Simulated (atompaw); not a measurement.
## Pseudopotential generation, with input and output: Ac

- system: actinium (Ac, Z = 89), core [Xe] 4f14 5d10, reference valence 5f0 6s2 6p6 6d1 7s1.5 7p0 (an ion of charge +0.5), valence charge 11.
- method: PAW (atompaw) potential, PBE, scalar-relativistic, made with atompaw 4.2.0.5

Input:
```
Ac 89
GGA-PBE scalarrelativistic loggrid 2001 logderivrange -5 5 251
7 7 6 5 0 0
7 0 1.5
7 1 0
6 2 1
5 3 0
0 0 0
c
c
c
c
c
v
v
c
c
c
c
v
v
c
c
c
v
c
v
3
3.00 2.60 2.75 1.75
n
n
y
0.6
n
y
2.5
n
custom polynom2 7 10 vanderbiltortho sinc
4 0 vpsmatchnc
2.80
2.35
3.00
3.00
3.00
3.00
3.00
2.20
```

The lines that ask for output files, and the closing END, are left off the end of the input.

Command:
```bash
atompaw < Ac.input > Ac.log
```

Output:
```
 Completed calculations for Ac (AE)

 Exchange-correlation type: GGA, Perdew-Burke-Ernzerhof

 Radial integration grid is logarithmic
 r0 =   7.7773785E-05 h =   6.9218669E-03   n =      2001 rmax =   8.0000000E+01

 Scalar relativistic calculation

 AEatom converged in  35 iterations
   nz     =  89.00
   delta  =       2.063804839707E-14

 All Electron Orbital energies:
  n  l      occupancy      energy
  1  0      2.0000000E+00 -7.8737246E+03
  2  0      2.0000000E+00 -1.4536976E+03
  3  0      2.0000000E+00 -3.6265813E+02
  4  0      2.0000000E+00 -9.0266691E+01
  5  0      2.0000000E+00 -1.9518220E+01
  6  0      2.0000000E+00 -3.1860274E+00
  7  0      1.5000000E+00 -4.5848024E-01
  2  1      6.0000000E+00 -1.2201300E+03
  3  1      6.0000000E+00 -2.9728096E+02
  4  1      6.0000000E+00 -6.8894463E+01
  5  1      6.0000000E+00 -1.3075874E+01
  6  1      6.0000000E+00 -1.6811434E+00
  7  1      0.0000000E+00 -2.2663877E-01
  3  2      1.0000000E+01 -2.3782610E+02
  4  2      1.0000000E+01 -4.6452762E+01
  5  2      1.0000000E+01 -6.0928882E+00
  6  2      1.0000000E+00 -3.4899300E-01
  4  3      1.4000000E+01 -2.2309571E+01
  5  3      0.0000000E+00 -1.9493247E-01

 Total energy
   Total                    :   -51407.56900244066492

 ---
 Completed calculations for Ac (SC)

 Exchange-correlation type: GGA, Perdew-Burke-Ernzerhof

 Radial integration grid is logarithmic
 r0 =   7.7773785E-05 h =   6.9218669E-03   n =      2001 rmax =   8.0000000E+01

 Scalar relativistic calculation

 SCatom converged in   5 iterations
   nz     =  89.00
   delta  =       5.606933442366E-15

 Valence Electron Orbital energies:
  n  l      occupancy      energy
   6  0      2.0000000E+00 -3.1860274E+00
   7  0      1.5000000E+00 -4.5848024E-01
   6  1      6.0000000E+00 -1.6811434E+00
   7  1      0.0000000E+00 -2.2663878E-01
   6  2      1.0000000E+00 -3.4899301E-01
   5  3      0.0000000E+00 -1.9493247E-01

 Total energy
   Total                    :   -51407.56900241093535
   Valence                  :     -937.25268022595765

 PAW parameters:
       lmax =            3
         rc =    3.0072825035512536
        irc =         1527
   rc_shape =    2.6004216311609003
    rc_vloc =    2.7675769937134005
    rc_core =    1.7526215910897351
   Vloc: VPS match (norm-conservation) with l= 4;e=   0.0000E+00
   Projector type: improved polynomial pseudization + Vanderbilt ortho.
   Sinc^2 compensation charge shape zeroed at   2.6004E+00

 Number of basis functions     8
 No.   n  nodes  l      Energy         Cp coeff         Occ
  1    6    5    0   -0.3186027E+01 -0.3603937E+01  0.2000000E+01
  2    7    6    0   -0.4584802E+00 -0.3462954E+01  0.1500000E+01
  3    6    4    1   -0.1681143E+01  0.1328744E+01  0.6000000E+01
  4    7    5    1   -0.2266388E+00  0.6267388E+01  0.0000000E+00
  5    6    3    2   -0.3489930E+00  0.9925175E+01  0.1000000E+01
  6  999    4    2    0.6000000E+00  0.2918957E+00  0.0000000E+00
  7    5    1    3   -0.1949325E+00  0.2071942E+01  0.0000000E+00
  8  999    2    3    0.2500000E+01 -0.1578518E+01  0.0000000E+00

 Eigenvalues of overlap operator (in the basis of projectors):
    1        1.23031325E-01
    2        1.12474980E+00
    3        2.26610923E+00
    4        5.92354965E+00
    5        3.64898269E+02
    6        1.00481971E+03
    7        1.16329082E+04
    8        1.66272561E+04

 Orbital leakage outside PAW augmentation regions
   orb  is_core?  %out_of_sphere
   1 0    T           0.00
   2 0    T           0.00
   3 0    T           0.00
   4 0    T           0.00
   5 0    T           0.00
   6 0    F           1.21
   7 0    F          81.99
   2 1    T           0.00
   3 1    T           0.00
   4 1    T          -0.00
   5 1    T           0.00
   6 1    F           7.28
   7 1    F          94.67
   3 2    T           0.00
   4 2    T           0.00
   5 2    T           0.01
   6 2    F          53.62
   4 3    T           0.00
   5 3    F          15.77

 Summary of PAW energies
   Total valence energy     :   -937.25271348707349
   Smooth energy            :      0.95642293878217
   One center               :   -938.20913642585560
   Smooth kinetic           :      5.38636083664297
   Vloc energy              :     -3.91103628722178
   Smooth exch-corr         :     -7.71814634595050
   One-center xc            :   -881.72125713331286
```

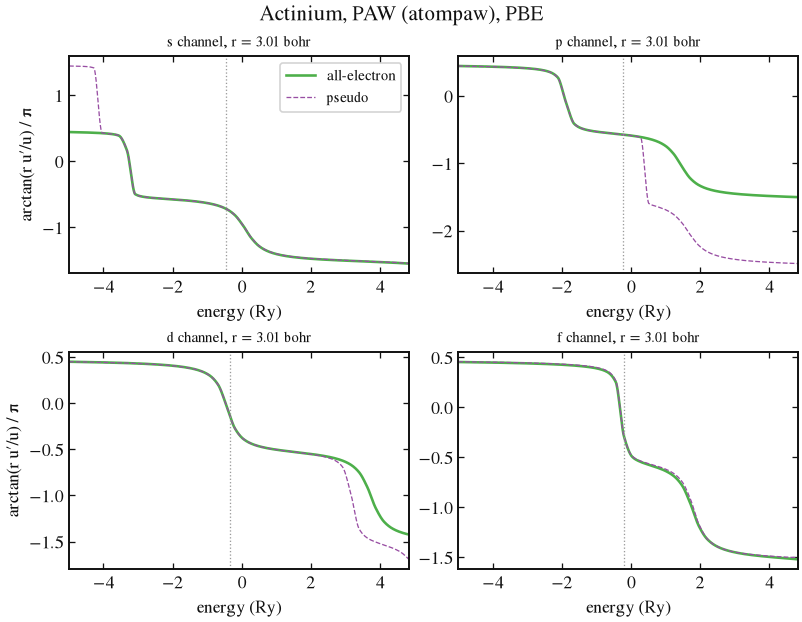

*Unwrapped phase arctan(r u′/u) in units of π against energy, all-electron (solid) and pseudo (dashed); the pseudo phase is matched to the all-electron one at the reference energy. Here u = r R(r). A near-vertical step is a level narrower than the spacing of the points behind the curves. The dotted line marks the reference energy of the channel.*

- Range over which the phases agree within 0.05 rad: s: from about -4.2 Ry upwards; p: up to about 0.3 Ry; d: up to about 2.6 Ry; f: up to about 0.8 Ry.
- Ghost states: Going away from the reference energies, the phases part by more than π/2 in: s at about -4.2 Ry (below its reference energy, pseudo phase higher, at the flagged ghost); p at about 0.4 Ry (above its reference energy, pseudo phase lower); d at about 3.3 Ry (above its reference energy, pseudo phase lower). Such a step is either a state that only one of the two atoms has or an ordinary level shifted in energy. The separate test gives: ghost state below the valence levels: s at -57.8 eV.

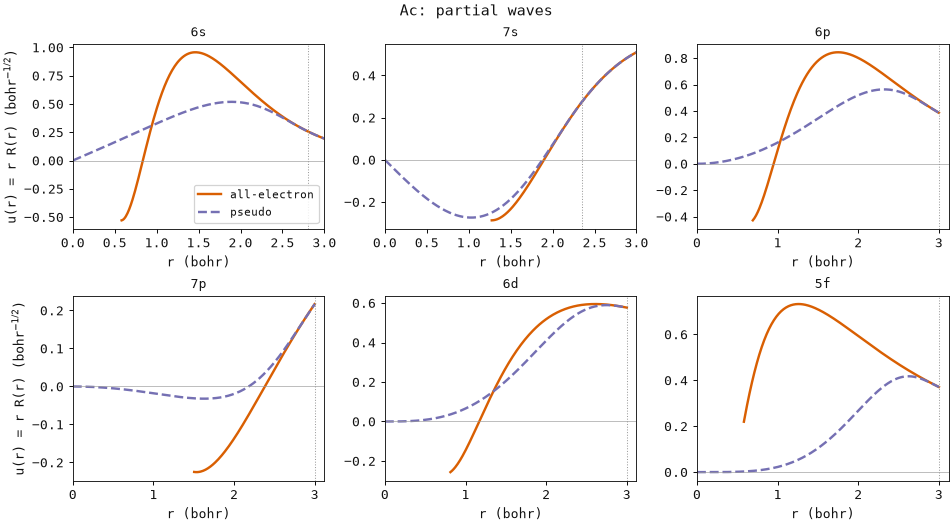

*Partial waves u(r) = r R(r), all-electron (solid) and pseudo (dashed). Dotted lines mark the matching radii. The innermost oscillations of some all-electron curves aren't drawn.*

Pseudo-waves: 6s has no node; 7s has a node at about 1.9 bohr; 6p has no node; 7p has a node at about 2.2 bohr; 6d has no node; 5f has no node. A node in 7s and 7p is allowed, since a lower shell of the same l is also in the valence.

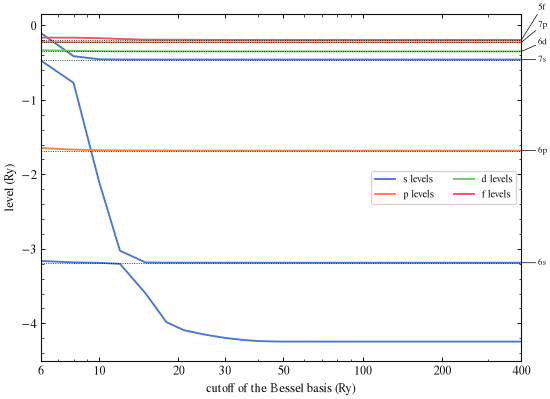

*The pseudo-atom Hamiltonian at the reference potential is diagonalised in spherical Bessel functions (20 bohr box) up to the cutoff. Curves: the lowest levels of each channel that holds a bound state. Dotted lines: the all-electron valence levels.*

- Ghost states: ghost state below the valence levels: s at -57.8 eV. A ghost is a state of the pseudo-atom that lies below a valence level of its channel, or is bound in a channel without one, and matches no all-electron valence level; bound levels above the valence ones can be real empty states. In Ry: s -4.25.
- All-electron valence levels: 6s: -3.2 Ry; 7s: -0.46 Ry; 6p: -1.68 Ry; 7p: -0.23 Ry; 6d: -0.35 Ry; 5f: -0.19 Ry.
- Onset of the ghost: the lowest s curve lies clearly below the lowest valence level of its channel from about 15 Ry on and ends at -4.25 Ry.

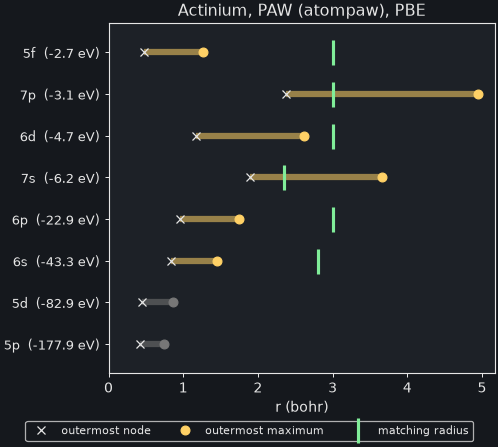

*Outer shells of the all-electron reference atom: each bar runs from the outermost node (or the nucleus) to the outermost maximum of u(r); the tick is the radius chosen for the pseudo-wave. Shells without a tick have no pseudo-wave of their own. Levels, nodes and maxima are from ld1.x, scalar-relativistic.*

- Radii against the shells: 6s: 2.80 bohr, outside the maximum; 6p: 3.00 bohr, outside the maximum; 7s: 2.35 bohr, between node and maximum; 6d: 3.00 bohr, outside the maximum; 7p: 3.00 bohr, between node and maximum; 5f: 3.00 bohr, outside the maximum.

Results in brief:

- outcome: generated, with a ghost state
- cutoffs needed: 21 Ry and 45 Ry (the cutoffs, on a coarse ladder, from which the occupation-weighted sum of valence levels, in a spherical-Bessel basis at the reference potential, stays within 10 and 1 mRy of its value at 400 Ry); ghost states and empty shells don't enter this sum
- ghost test: ghost state below the valence levels: s at -57.8 eV (spherical-Bessel basis up to 400 Ry, 20 bohr box)
- lowest eigenvalue of the overlap operator S in a Bessel basis (separate test): 0.72 (s channel)
- overlap eigenvalues printed by atompaw (projector basis): 0.123, 1.12, 2.27, 5.92, 365, 1e+03, 1.16e+04, 1.66e+04
- share of each valence orbital outside the PAW sphere: 6s 1 %, 7s 82 %, 6p 7 %, 7p 95 %, 6d 54 %, 5f 16 %
- range over which the phases arctan(r u′/u) at the test radius agree within 0.05 rad (a looser test near the poles than one of phase shifts): s: from about -4.2 Ry upwards; p: up to about 0.3 Ry; d: up to about 2.6 Ry; f: up to about 0.8 Ry
- valence energy, all-electron and PAW: −937.2527 and −937.2527 Ry
- hardware: 1 CPU thread, shared host

Remarks:

The potential has a bound ghost state, so it can't be used as it stands. The scattering phases part by more than π/2 and stay apart in p from about 0.4 Ry: a level there is either far displaced or one that only the pseudo-atom has.

Time and hardware: the atompaw run behind this took 47 s (wall time) on one thread (processor not recorded).
